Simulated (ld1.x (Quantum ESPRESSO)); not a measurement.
**Pseudopotential generation for Pb**

Lead (Pb, Z = 82), core [Kr] 4d10 4f14, reference valence 5s2 5p6 5d10 6s2 6p2, valence charge 22. Level asked for: PAW potential, PBEsol, scalar-relativistic, made with ld1.x (Quantum ESPRESSO) 7.5.

**The input**
```
 &input
   title='Pb', zed=82., rel=1, dft='PBESOL', iswitch=3,
   config='[Xe] 4f14 5d10 6s2 6p2',
   nld=3, rlderiv=1.85, eminld=-13.0, emaxld=5.0, deld=0.04
 /
 &inputp
   pseudotype=3, lpaw=.true., tm=.true., lloc=-1, rcloc=1.15,
   nlcc=.true., rcore=1.05,
   which_augfun='PSQ', rmatch_augfun_nc=.true.,
   file_pseudopw='Pb.UPF', file_wfcaegen='ae.wfc', file_wfcncgen='nc.wfc', file_beta='beta', file_chi='chi', file_wfcusgen='us.wfc'
 /
6
5S  1  0   2.00   0.00  1.10  1.25  0.0
6S  2  0   2.00   0.00  1.10  1.25  0.0
5P  2  1   6.00   0.00  1.35  1.50  0.0
6P  3  1   2.00   0.00  1.35  1.50  0.0
5D  3  2  10.00   0.00  1.45  1.70  0.0
5D  3  2   0.00   0.10  1.45  1.70  0.0
 &test
   configts(1)='5s2 5p6 5d10 6s2 6p2'
 /
```

Run as:
```bash
ld1.x < Pb.in > Pb.out
```

**Output**
```
     Program LD1 v.7.5
     --------------------------- All-electron run ----------------------------

     Pb
     scalar relativistic calculation

     atomic number is 82.00
     dft =PBESOL   lsd =0 sic =0 latt =0  beta=0.20 tr2=1.0E-14
     Exchange-correlation= PBESOL
                           (   1   4  10   8   0   0   0)
     mesh =1281 r(mesh) =  98.81810 a.u. xmin = -7.00 dx = 0.01250
     1 Ry =  13.60569312 eV, c = 137.03599908

     n l     nl                  e(Ry)          e(Ha)          e(eV)
     1 0     1S 1( 2.00)     -6475.8398     -3237.9199    -88108.2894
     2 0     2S 1( 2.00)     -1158.2906      -579.1453    -15759.3463
     2 1     2P 1( 6.00)      -993.4785      -496.7393    -13516.9642
     3 0     3S 1( 2.00)      -278.0358      -139.0179     -3782.8705
     3 1     3P 1( 6.00)      -230.7929      -115.3964     -3140.0971
     4 0     4S 1( 2.00)       -62.9210       -31.4605      -856.0843
     4 1     4P 1( 6.00)       -47.4412       -23.7206      -645.4706
     3 2     3D 1(10.00)      -182.6366       -91.3183     -2484.8977
     5 0     5S 1( 2.00)       -10.5977        -5.2989      -144.1891
     5 1     5P 1( 6.00)        -6.3071        -3.1535       -85.8118
     4 2     4D 1(10.00)       -29.5398       -14.7699      -401.9099
     4 3     4F 1(14.00)        -9.7707        -4.8854      -132.9376
     5 2     5D 1(10.00)        -1.5553        -0.7777       -21.1611
     6 0     6S 1( 2.00)        -0.8890        -0.4445       -12.0953
     6 1     6P 1( 2.00)        -0.2584        -0.1292        -3.5161

     final scf error:  4.8E-15 reached in  25 iterations

     Etot =  -41752.642117 Ry,  -20876.321058 Ha, -568073.635716 eV

     Ekin =   47205.166337 Ry,   23602.583169 Ha,  642259.007001 eV
     Encl = -104274.700598 Ry,  -52137.350299 Ha,-1418729.576832 eV
     Eh   =   16078.524406 Ry,    8039.262203 Ha,  218759.468933 eV
     Exc  =    -761.632261 Ry,    -380.816131 Ha,  -10362.534819 eV

     normalization and overlap integrals

     s(1S/1S) =  1.000000  <r> =   0.0160  <r2> =    0.0004  r(max) =   0.0099
     s(2S/2S) =  1.000000  <r> =   0.0676  <r2> =    0.0054  r(max) =   0.0575
     s(2P/2P) =  1.000000  <r> =   0.0614  <r2> =    0.0046  r(max) =   0.0476
     s(3S/3S) =  1.000000  <r> =   0.1746  <r2> =    0.0349  r(max) =   0.1622
     s(3P/3P) =  1.000000  <r> =   0.1765  <r2> =    0.0361  r(max) =   0.1622
     s(4S/4S) =  1.000000  <r> =   0.3843  <r2> =    0.1666  r(max) =   0.3609
     s(4P/4P) =  1.000000  <r> =   0.4101  <r2> =    0.1911  r(max) =   0.3842
     s(3D/3D) =  1.000000  <r> =   0.1600  <r2> =    0.0299  r(max) =   0.1311
     s(5S/5S) =  1.000000  <r> =   0.8531  <r2> =    0.8155  r(max) =   0.7932
     s(5P/5P) =  1.000000  <r> =   0.9769  <r2> =    1.0767  r(max) =   0.8766
     s(4D/4D) =  1.000000  <r> =   0.4311  <r2> =    0.2145  r(max) =   0.3890
     s(4F/4F) =  1.000000  <r> =   0.4539  <r2> =    0.2467  r(max) =   0.3476
     s(5D/5D) =  1.000000  <r> =   1.3058  <r2> =    1.9891  r(max) =   1.0707
     s(6S/6S) =  1.000000  <r> =   2.3081  <r2> =    6.0559  r(max) =   1.9509
     s(6P/6P) =  1.000000  <r> =   3.3518  <r2> =   13.1304  r(max) =   2.6334

     ------------------------ End of All-electron run ------------------------

     --------------------- Generating PAW atomic setup --------------------

      Generating local potential from pseudized AE potential:
      Matching radius rcloc =   1.1500

      Local pseudo, rcloc= 1.154 Estimated cut-off energy=    18.90 Ry

      Computing core charge for nlcc:

       r > 1.06 : true rho core
       r < 1.06 : rho core = a sin(br)/r    a=   3.77  b=   2.65

      Integrated core pseudo-charge :   1.79
      Wfc-us  5S rcutus= 1.244  Estimated cut-off energy=    35.17 Ry
      Wfc-us  6S rcutus= 1.244  Estimated cut-off energy=    68.57 Ry
      Wfc-us  5P rcutus= 1.482  Estimated cut-off energy=    39.06 Ry
      Wfc-us  6P rcutus= 1.482  Estimated cut-off energy=    71.30 Ry
      Wfc-us  5D rcutus= 1.679  Estimated cut-off energy=    41.83 Ry
      Wfc-us  5D rcutus= 1.679  Estimated cut-off energy=    55.89 Ry

     Required augmentation: PSQ   radius:    1.700000

     Q pseudized with Bessel functions
     Expected ecutrho=     292.7579 due to l1=  0   l2=  2

 %%%%%%%%%%%%%%%%%%%%%%%%%%%%%%%%%%%%%%%%%%%%%%%%%%%%%%%%%%%%%%%%%%%%%%%%%%%%%%
     Error in routine new_paw_hamiltonian (1):
     negative rho
 %%%%%%%%%%%%%%%%%%%%%%%%%%%%%%%%%%%%%%%%%%%%%%%%%%%%%%%%%%%%%%%%%%%%%%%%%%%%%%

     stopping ...
```

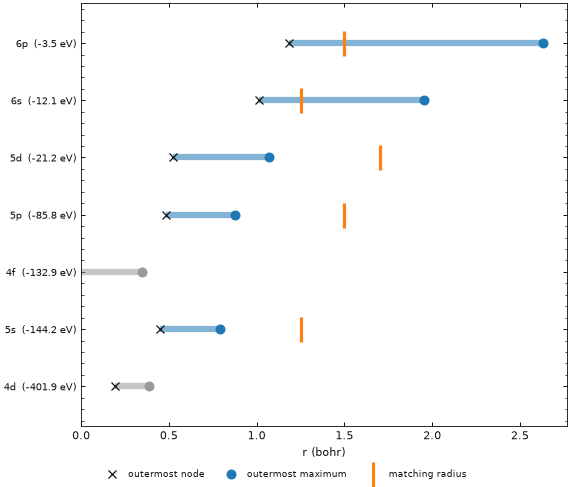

Figure 1. Outer shells of the all-electron reference atom: each bar runs from the outermost node (or the nucleus) to the outermost maximum of u(r); the tick is the radius chosen for the pseudo-wave. Shells without a tick have no pseudo-wave of their own. Levels, nodes and maxima are from ld1.x, scalar-relativistic.

- Radii against the shells: 5s: 1.25 bohr, outside the maximum; 5p: 1.50 bohr, outside the maximum; 5d: 1.70 bohr, outside the maximum; 6s: 1.25 bohr, between node and maximum; 6p: 1.50 bohr, between node and maximum.

**Outcome**

```tsv
quantity	value
outcome	ended with an error
hardware	1 CPU thread, shared host
wall time	0.79 s
```

**What went wrong**

The generator stopped with the message “new_paw_hamiltonian: negative rho”. In words: the spherical valence density built from the smooth waves and the augmentation charge turned negative at some radius.
